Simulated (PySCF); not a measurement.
Run report: CH5ClSi, NMR shielding calculation

System: CH5ClSi, SMILES C[SiH2]Cl.
Method: GIAO PBE0/pcSseg-1 NMR shielding, non-relativistic, gas phase (PySCF 2.14.0).

The geometry comes from this level: GFN2-xTB, MD frame at 1500 fs, 450 K. Figures and captions count atoms from 1; the log counts them from 0 in places.

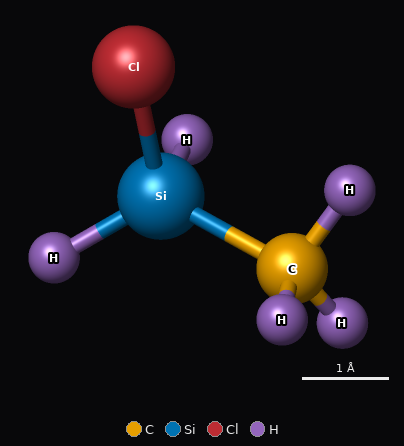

The input geometry (ball-and-stick view, seen at a tilt). Bond lengths as drawn: Cl–Si 2.00 Å, C–H 1.07 to 1.17 Å, C–Si 1.93 Å and H–Si 1.46 to 1.51 Å.

### The input
```
{"job": {"kind": "nmr", "xc": "PBE0", "basis": "pcSseg-1", "pop": false}, "charge": 0, "multiplicity": 1}
C      1.318599    -2.519101    -1.757646
Si     2.512537    -2.690568    -0.248119
Cl     1.898155    -1.153756     0.880312
H      1.456064    -1.698624    -2.497845
H      1.195198    -3.384932    -2.365565
H      0.290924    -2.329125    -1.240188
H      3.969892    -2.687247    -0.387424
H      2.268151    -3.929592     0.584872
```

The first line tells a small driver script what to run in PySCF; the rest is the geometry in Å.

Machine: 1 CPU thread, shared host.

Launched with:
```bash
OMP_NUM_THREADS=1 python <driver script> task.json out
```

### What the program printed
```
coarse grid: 7440 points
cycle   1  E = -790.4407857382  dE = -2.505e-03  |g| = 3.245e-01  |ddm| = 2.349e+00
cycle   2  E = -790.4363098219  dE =  4.476e-03  |g| = 3.551e-01  |ddm| = 6.401e-01
cycle   3  E = -790.4683902388  dE = -3.208e-02  |g| = 2.123e-02  |ddm| = 3.335e-01
cycle   4  E = -790.4684850555  dE = -9.482e-05  |g| = 1.294e-02  |ddm| = 3.515e-02
cycle   5  E = -790.4685243993  dE = -3.934e-05  |g| = 1.544e-03  |ddm| = 1.303e-02
cycle   6  E = -790.4685249828  dE = -5.834e-07  |g| = 5.658e-04  |ddm| = 2.442e-03
final grid: 61744 points
cycle   7  E = -790.4846012938  dE = -1.315e-05  |g| = 4.421e-03  |ddm| = 9.944e-03
cycle   8  E = -790.4845997294  dE =  1.564e-06  |g| = 4.706e-03  |ddm| = 6.821e-03
cycle   9  E = -790.4846052440  dE = -5.515e-06  |g| = 4.849e-04  |ddm| = 3.876e-03
cycle  10  E = -790.4846052907  dE = -4.668e-08  |g| = 8.981e-05  |ddm| = 4.473e-04
cycle  11  E = -790.4846052927  dE = -1.973e-09  |g| = 1.957e-05  |ddm| = 1.210e-04
cycle  12  E = -790.4846052928  dE = -7.958e-11  |g| = 4.436e-06  |ddm| = 2.417e-05
```

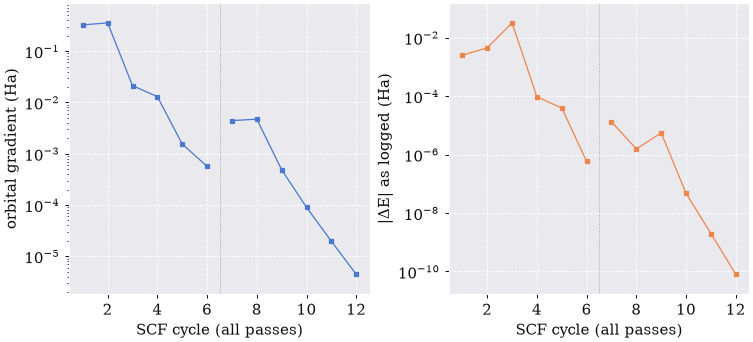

Convergence of the self-consistent field: orbital gradient and size of the energy change against the SCF cycle. The dotted line marks the change from a coarse to the final integration grid. The first 6 cycles use a coarse grid, the final grid takes over at cycle 7, and the field converges after 12 cycles in all.

```
converged SCF energy = -790.4846052928

GIAO shielding tensors (ppm)
atom      isotropic    diamagn.    paramagn.     s11        s22        s33       span
  0 C      175.942     254.628     -78.686    155.636    182.787    189.404     33.768
  1 Si     367.024     878.517    -511.493    332.431    346.119    422.522     90.090
  2 Cl     989.927    1151.690    -161.763    927.607    963.080   1079.094    151.487
  3 H       29.732      31.108      -1.376     26.127     27.287     35.781      9.653
  4 H       31.583      27.747       3.837     27.184     27.804     39.763     12.579
  5 H       29.216      32.297      -3.081     24.813     28.624     34.212      9.399
  6 H       26.317      26.486      -0.169     22.740     24.389     31.822      9.082
  7 H       25.909      26.594      -0.685     22.259     24.164     31.304      9.045
```

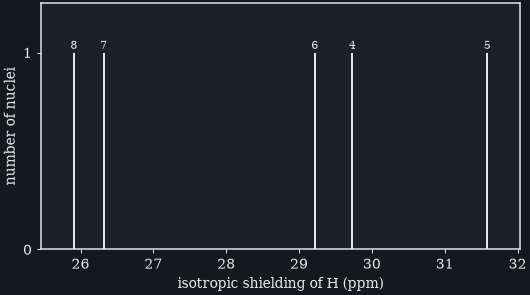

Isotropic shieldings of the hydrogen nuclei in this fixed geometry, labelled by atom number; shielding grows to the right, so chemical shift grows to the left. The least shielded is H8 (25.9 ppm), the most shielded H5 (31.6 ppm).

### Summary

```tsv
quantity	value
outcome	converged
total energy	−790.484605 hartree
HOMO	−8.73 eV
LUMO	0.30 eV
dipole moment	1.91 D
isotropic shielding, C	175.9 ppm
isotropic shielding, Si	367.0 ppm
isotropic shielding, Cl	989.9 ppm
isotropic shielding, H	25.9 to 31.6 ppm
wall time	2.6 s
peak memory	0.42 GiB
```

Hardware: one thread of Intel Xeon Platinum 8581C. The machine was shared with other jobs.
